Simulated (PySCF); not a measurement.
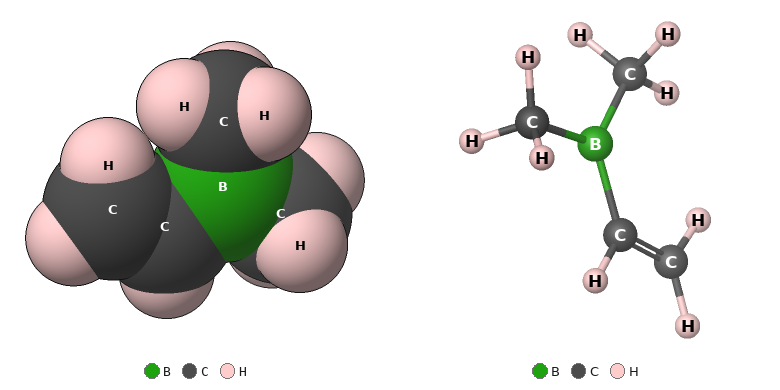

Two views of one molecule.

Identify the structure.

The molecule is C4H9B. As SMILES it reads `C=CB(C)C`. It has no ring. Among its groups: alkene. This geometry has C1 symmetry. Coordination: 1 B trigonal planar; 2 C tetrahedral; 2 C trigonal planar.

More results for the same structure follow; atom numbers are the same in all pictures, views and colours differ. The computed structure is the end point of a PBE0-D3(BJ)/def2-SVP optimisation. No frequency run is at hand to confirm it as a minimum.

Dipole moment

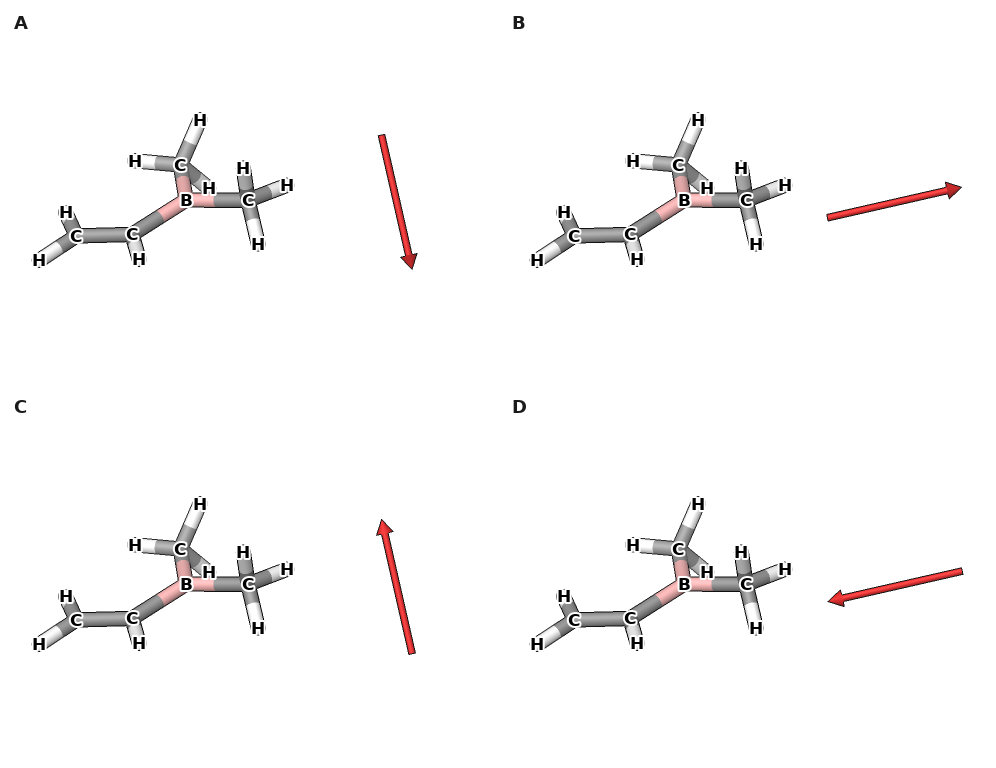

The same molecule four times, each with an arrow. No frequency run is at hand to confirm it as a minimum. Method: B3LYP/def2-SVPD, gas phase (PySCF 2.14.0).

**Which arrow points along the dipole moment, from the negative to the positive end?**

D. The dipole moment is 0.40 D.

NMR shielding

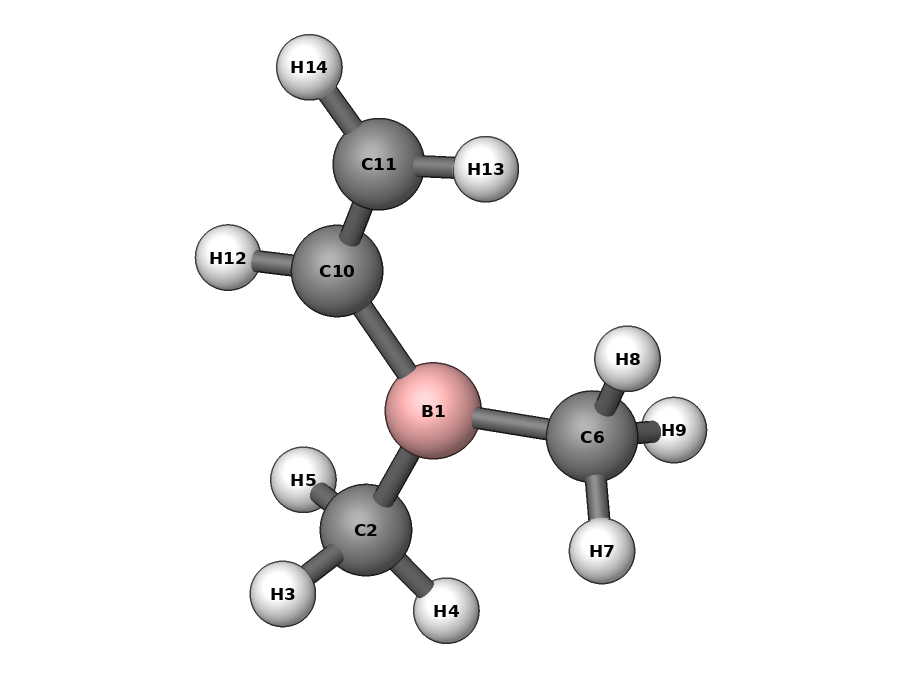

No frequency run is at hand to confirm it as a minimum. Properties computed with GIAO PBE0/pcSseg-1 NMR shielding, non-relativistic, gas phase (PySCF 2.14.0). Principal shieldings σ11 ≤ σ22 ≤ σ33, span Ω = σ33 − σ11, skew κ = 3(σiso − σ22)/Ω.

Give the shielding tensors of the B atoms.

```csv
atom,σ11,σ22,σ33,σiso,Ω,κ
B1,−41.1,−1.3,119.2,25.6,160.3,0.50
```

Shieldings and span in ppm.

Bond orders

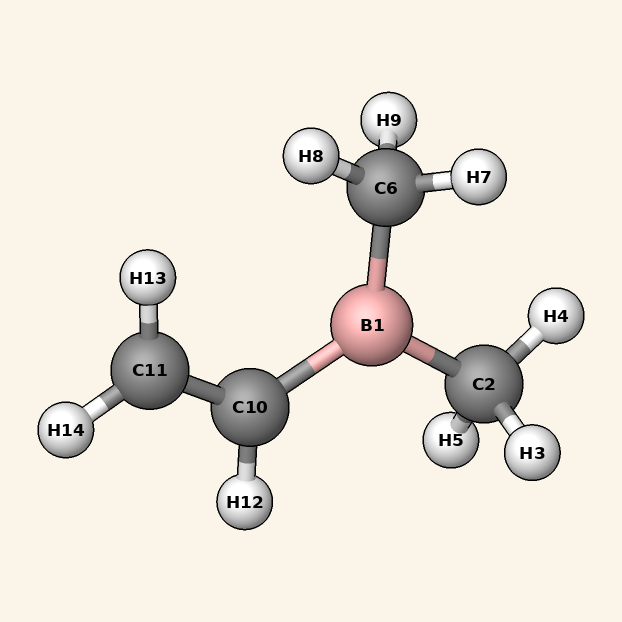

Every bond is drawn as one stick. No frequency run is at hand to confirm it as a minimum. Method: PBE0/pcSseg-1 (PySCF 2.14.0).

**Which bond has the highest Mayer bond order?**

C10–C11, 1.94, at a length of 1.342 Å.

List the Mayer bond orders of B1–C2, B1–C6, B1–C10, C2–H3, C2–H4, C2–H5, C6–H7, C6–H8, C6–H9, C10–C11, C10–H12, C11–H13, C11–H14.

```tsv
bond	Mayer order	length (Å)
B1–C2	1.04	1.574
B1–C6	1.05	1.573
B1–C10	0.98	1.565
C2–H3	0.93	1.108
C2–H4	0.96	1.100
C2–H5	0.96	1.102
C6–H7	0.95	1.104
C6–H8	0.96	1.099
C6–H9	0.93	1.106
C10–C11	1.94	1.342
C10–H12	0.95	1.099
C11–H13	0.94	1.096
C11–H14	0.95	1.096
```

Wall times with 14 atoms in the input: PBE0/pcSseg-1 NMR shielding, 21 s; TDDFT B3LYP/def2-SVPD, 29 s; PBE0-D3(BJ)/def2-SVP geometry optimisation, 2.9 min. They ran on one thread of Intel Xeon at 2.7 GHz. The times give a sense of scale, and aren't a controlled comparison. The hosts were shared, so the times are rough.
